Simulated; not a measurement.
## Geometry relaxation of BH2O (charge +1)

System: BH2O, charge +1.
Method: HF/6-31G*, UHF.

The geometry was optimised with HF/6-31G*. Figures and captions count atoms from 1; the log counts them from 0 in places.

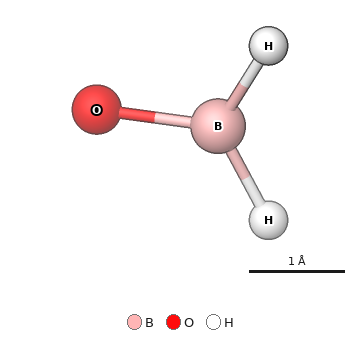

*The starting structure (ball-and-stick view, seen at a tilt).*

**The input**
```yaml
crystal:
  periodic: [false, false, false]
  atoms:
    - {symbol: B, position_ang: [-0.030688, -0.000725, -0.035095]}
    - {symbol: O, position_ang: [1.030799, -0.342585, 0.680622]}
    - {symbol: H, position_ang: [-1.042361, -0.593924, 0.161302]}
    - {symbol: H, position_ang: [0.097749, 0.876934, -0.827029]}
basis:
  gaussian: {orbitals: "6-31G*"}
total_charge: 1
magnetization: {spin_polarized: true, initial_magnetization: 0}
hamiltonian: {xc: hf}
relax: {}
```

Run as:
```bash
dft run input.yaml --threads 1 --pin off --max-ram 3480MiB --events-out events.jsonl --progress --plain --runs-dir runs
```

**The program's output**
```
The last accepted step is kept in runs//last_step.txt (removed where the run ends without a failure and the disk answers)
Functional definition: HF
  name "HF"
  exchange = exact_x
  correlation = 0
366 factors; integrals over basis functions are off by at most 4.9e-4 eV
mean field evaluation 1: about -2710.8220 eV, gradient 5.4e1 eV
mean field evaluation 2: about -2710.8219 eV, gradient 5.4e1 eV
mean field evaluation 4: about -2726.1707 eV, gradient 8.1e0 eV
mean field evaluation 8: about -2727.1967 eV, gradient 7.6e-2 eV
mean field evaluation 16: about -2727.3319 eV, gradient 1.6e0 eV
mean field evaluation 32: about -2727.8617 eV, gradient 1.2e-6 eV
mean field evaluation 64: about -2727.7592 eV, gradient 5.2e-2 eV
mean field evaluation 96: about -2726.6035 eV, gradient 5.8e0 eV
mean field evaluation 128: about -2727.4357 eV, gradient 1.2e0 eV
mean field evaluation 160: about -2723.8523 eV, gradient 1.2e0 eV
mean field evaluation 192: about -2723.4126 eV, gradient 8.9e0 eV
mean field evaluation 224: about -2716.3687 eV, gradient 8.9e0 eV
mean field evaluation 256: about -2727.5886 eV, gradient 1.3e-5 eV
mean field -2727.86173489 eV, -100.2470697460 hartree, gradient 4.3e-6 eV, S^2 0.784323; 9 other end points of the search recorded, 0 dependent functions left out
the calculation of the forces begins
reference -2727.86173489 eV, -100.2470697460 hartree; 7, 7 occupied and 27, 27 virtual orbitals, 366 factors
relax step   1: F+E_penalty+E_count = -2727.86173489 eV  Δ(F+E_penalty+E_count) = +0.000e0 eV  max|allowed force component| = 5.608e0 eV/Å  Δτ_max = 0.0000 Å  (511 SCF iters, accepted)
these checks for a lower state are left out or cut short: starts, cluster_reference, orbital_swaps, neighbouring_geometries, increment
366 factors; integrals over basis functions are off by at most 6.0e-4 eV
mean field evaluation 288: about -2728.3220 eV, gradient 2.1e-5 eV
mean field -2728.32195269 eV, -100.2639824385 hartree, gradient 2.5e-5 eV, S^2 0.814534; 1 other end points of the search recorded, 0 dependent functions left out
the calculation of the forces begins
reference -2728.32195269 eV, -100.2639824385 hartree; 7, 7 occupied and 27, 27 virtual orbitals, 366 factors
relax step   2: F+E_penalty+E_count = -2728.32195269 eV  Δ(F+E_penalty+E_count) = -4.602e-1 eV  max|allowed force component| = 1.993e0 eV/Å  Δτ_max = 0.0791 Å  (76 SCF iters, accepted)
these checks for a lower state are left out or cut short: starts, cluster_reference, orbital_swaps, neighbouring_geometries, increment
366 factors; integrals over basis functions are off by at most 6.6e-4 eV
mean field -2728.50131116 eV, -100.2705737404 hartree, gradient 2.0e-5 eV, S^2 0.836730; 0 other end points of the search recorded, 0 dependent functions left out
the calculation of the forces begins
reference -2728.50131116 eV, -100.2705737404 hartree; 7, 7 occupied and 27, 27 virtual orbitals, 366 factors
relax step   3: F+E_penalty+E_count = -2728.50131116 eV  Δ(F+E_penalty+E_count) = -1.794e-1 eV  max|allowed force component| = 2.514e0 eV/Å  Δτ_max = 0.1858 Å  (39 SCF iters, accepted)
these checks for a lower state are left out or cut short: starts, cluster_reference, orbital_swaps, neighbouring_geometries, increment
366 factors; integrals over basis functions are off by at most 5.7e-4 eV
mean field -2728.60783175 eV, -100.2744883000 hartree, gradient 3.1e-5 eV, S^2 0.840935; 0 other end points of the search recorded, 0 dependent functions left out
the calculation of the forces begins
reference -2728.60783175 eV, -100.2744883000 hartree; 7, 7 occupied and 27, 27 virtual orbitals, 366 factors
relax step   4: F+E_penalty+E_count = -2728.60783175 eV  Δ(F+E_penalty+E_count) = -1.065e-1 eV  max|allowed force component| = 5.794e-1 eV/Å  Δτ_max = 0.0454 Å  (31 SCF iters, accepted)
these checks for a lower state are left out or cut short: starts, cluster_reference, orbital_swaps, neighbouring_geometries, increment
366 factors; integrals over basis functions are off by at most 5.1e-4 eV
mean field -2728.62371556 eV, -100.2750720192 hartree, gradient 2.2e-5 eV, S^2 0.839978; 0 other end points of the search recorded, 0 dependent functions left out
the calculation of the forces begins
reference -2728.62371556 eV, -100.2750720192 hartree; 7, 7 occupied and 27, 27 virtual orbitals, 366 factors
relax step   5: F+E_penalty+E_count = -2728.62371556 eV  Δ(F+E_penalty+E_count) = -1.588e-2 eV  max|allowed force component| = 4.273e-2 eV/Å  Δτ_max = 0.0503 Å  (30 SCF iters, accepted)
these checks for a lower state are left out or cut short: starts, cluster_reference, orbital_swaps, neighbouring_geometries, increment
366 factors; integrals over basis functions are off by at most 5.1e-4 eV
mean field evaluation 320: about -2728.6238 eV, gradient 2.2e-5 eV
mean field -2728.62382950 eV, -100.2750762066 hartree, gradient 2.2e-5 eV, S^2 0.839404; 0 other end points of the search recorded, 0 dependent functions left out
the calculation of the forces begins
reference -2728.62382950 eV, -100.2750762066 hartree; 7, 7 occupied and 27, 27 virtual orbitals, 366 factors
relax step   6: F+E_penalty+E_count = -2728.62382950 eV  Δ(F+E_penalty+E_count) = -1.139e-4 eV  max|allowed force component| = 8.680e-3 eV/Å  Δτ_max = 0.0046 Å  (32 SCF iters, accepted)
366 factors; integrals over basis functions are off by at most 5.1e-4 eV
mean field evaluation 352: about -2726.0864 eV, gradient 1.6e1 eV
mean field evaluation 384: about -2728.5957 eV, gradient 1.2e0 eV
mean field evaluation 416: about -2721.0319 eV, gradient 1.4e1 eV
mean field evaluation 448: about -2721.5402 eV, gradient 1.1e1 eV
mean field evaluation 480: about -2717.0414 eV, gradient 1.1e1 eV
```

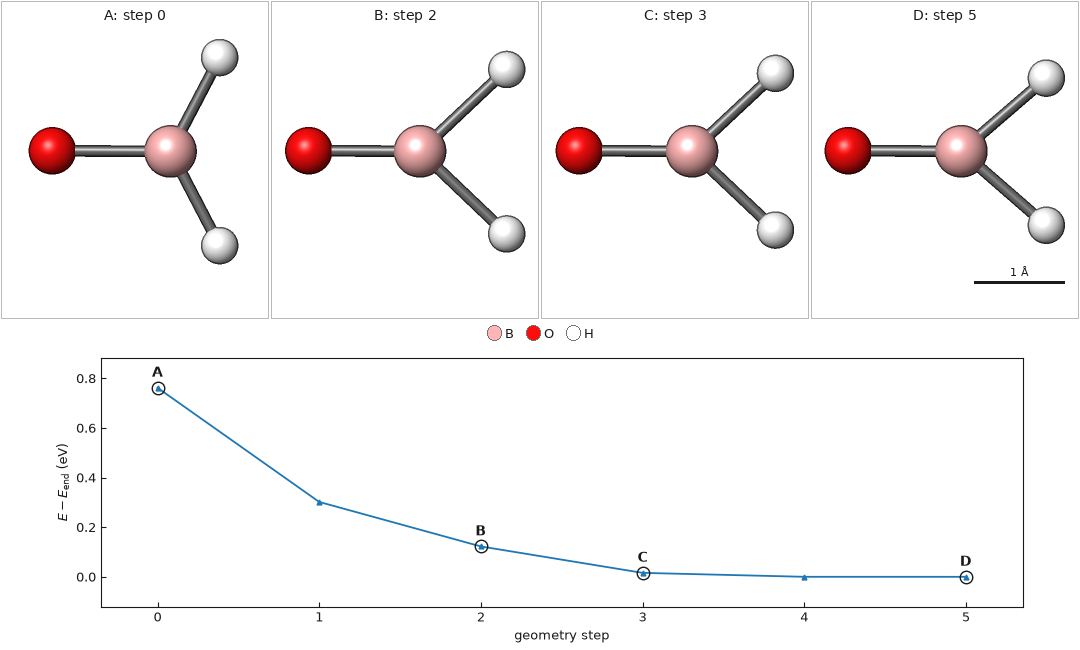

*Frames of the relaxation (ball-and-stick view, seen on its broad side) above the curves, on which the letters mark them (the first geometry is step 0 here and step 1 in the log).*

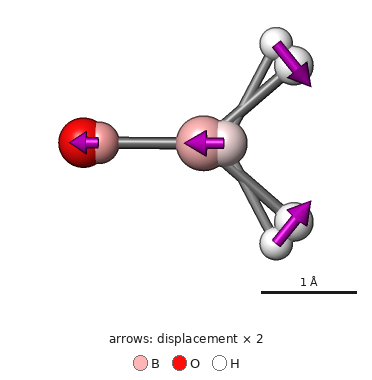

*Start (faint) and end (solid) with the displacements as pink arrows, magnified 2 times (ball-and-stick view, seen on its broad side). The two geometries are laid on each other by the best rigid fit.*

The largest moves after the best rigid fit, 0.30 Å, are those of H3 and H4. By element the largest moves are H 0.30 Å, B 0.22 Å, O 0.16 Å. Among the contacts that change: B1–H3 1.189 → 1.260 Å, B1–O2 1.325 → 1.268 Å. Among the angles that change: H3–B1–H4 124.8° → 81.7°, O2–B1–H3 117.6° → 139.2°. After 5 geometry steps the energy has fallen by 0.762 eV. The largest force component goes from 5.6 to 0.0087 eV/Å. (Atoms are counted from 1 in the order of the input.)

```
mean field -2728.62382950 eV, -100.2750762066 hartree, gradient 2.2e-5 eV, S^2 0.839404; 6 other end points of the search recorded, 0 dependent functions left out
the calculation of the forces begins
reference -2728.62382950 eV, -100.2750762066 hartree; 7, 7 occupied and 27, 27 virtual orbitals, 366 factors
Total energy: -2728.62382950 eV, -100.2750762066 hartree
Atom 0 at     0.141695    -0.056338     0.081006 Å, force     0.008680    -0.002067     0.006920 eV/Å
Atom 1 at     1.157425    -0.383325     0.766057 Å, force    -0.005844     0.001570    -0.004401 eV/Å
Atom 2 at    -1.067636    -0.385478    -0.047158 Å, force    -0.000887     0.000937    -0.001723 eV/Å
Atom 3 at    -0.175985     0.764842    -0.820105 Å, force    -0.001949    -0.000441    -0.000796 eV/Å
Dipole moment:    -0.816068     0.262749    -0.550354 e Å
```

**Trajectory as extended XYZ (Å, eV, eV/Å), 6 frames, from step=1 to step=6**
```
4
Properties=species:S:1:pos:R:3:forces:R:3 step=1 energy=-2727.86173
B    -0.0307   -0.0007   -0.0351    5.6076  -1.8061   3.7811
O     1.0308   -0.3426    0.6806   -2.6421   0.8509  -1.7815
H    -1.0424   -0.5939    0.1613   -2.2090  -0.4594  -0.3702
H     0.0977    0.8769   -0.8270   -0.7565   1.4145  -1.6294
4
Properties=species:S:1:pos:R:3:forces:R:3 step=2 energy=-2728.32195
B     0.0327   -0.0211    0.0076    1.9929  -0.6419   1.3438
O     1.0587   -0.3516    0.6995   -0.6299   0.2029  -0.4247
H    -1.0859   -0.5764    0.1287   -0.6383   0.2753  -0.4970
H     0.0499    0.8889   -0.8559   -0.7247   0.1638  -0.4221
4
Properties=species:S:1:pos:R:3:forces:R:3 step=3 energy=-2728.50131
B     0.1533   -0.0600    0.0890   -2.5139   0.8096  -1.6950
O     1.1529   -0.3819    0.7630    1.2319  -0.3967   0.8306
H    -1.1237   -0.4521   -0.0041    1.1265   0.4199   0.0113
H    -0.1271    0.8337   -0.8680    0.1555  -0.8328   0.8531
4
Properties=species:S:1:pos:R:3:forces:R:3 step=4 energy=-2728.60783
B     0.1355   -0.0542    0.0770   -0.5794   0.1866  -0.3906
O     1.1479   -0.3803    0.7596    0.2861  -0.0921   0.1929
H    -1.0889   -0.4256   -0.0166    0.3318   0.1917  -0.0616
H    -0.1390    0.7999   -0.8401   -0.0385  -0.2861   0.2594
4
Properties=species:S:1:pos:R:3:forces:R:3 step=5 energy=-2728.62372
B     0.1401   -0.0557    0.0801    0.0427  -0.0138   0.0288
O     1.1562   -0.3830    0.7652   -0.0169   0.0054  -0.0113
H    -1.0685   -0.3889   -0.0443   -0.0079   0.0106  -0.0131
H    -0.1723    0.7673   -0.8212   -0.0179  -0.0023  -0.0044
4
Properties=species:S:1:pos:R:3:forces:R:3 step=6 energy=-2728.62383
B     0.1417   -0.0563    0.0810    0.0087  -0.0021   0.0069
O     1.1574   -0.3833    0.7661   -0.0058   0.0016  -0.0044
H    -1.0676   -0.3855   -0.0472   -0.0009   0.0009  -0.0017
H    -0.1760    0.7648   -0.8201   -0.0019  -0.0004  -0.0008
```

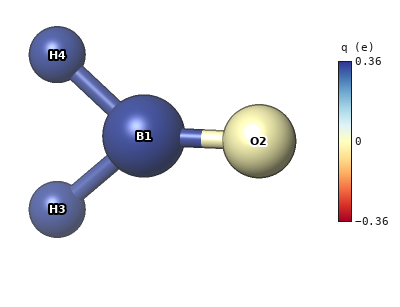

*Mulliken charges, as the colour of each atom (ball-and-stick view, seen at a tilt; atoms are numbered from 1 in the order of the input; Mulliken charges depend strongly on the basis).*

By element: B +0.34, O −0.01 and H +0.34 e.

**Summary**

```tsv
quantity	value
outcome	converged
total energy	−100.275076 hartree
basis functions	34
largest force	0.011 eV/Å
⟨S²⟩	0.839
SCF solution under orbital rotations	stable
hardware	1 thread of Intel Xeon @ 2.50GHz (Skylake/Cascade Lake), 16 GiB of memory available, shared host
wall time	4.2 s
peak memory	0.1 GiB
```

**Remarks**

⟨S²⟩ is 0.84 against 0.00 for a pure state: the solution is spin-contaminated.
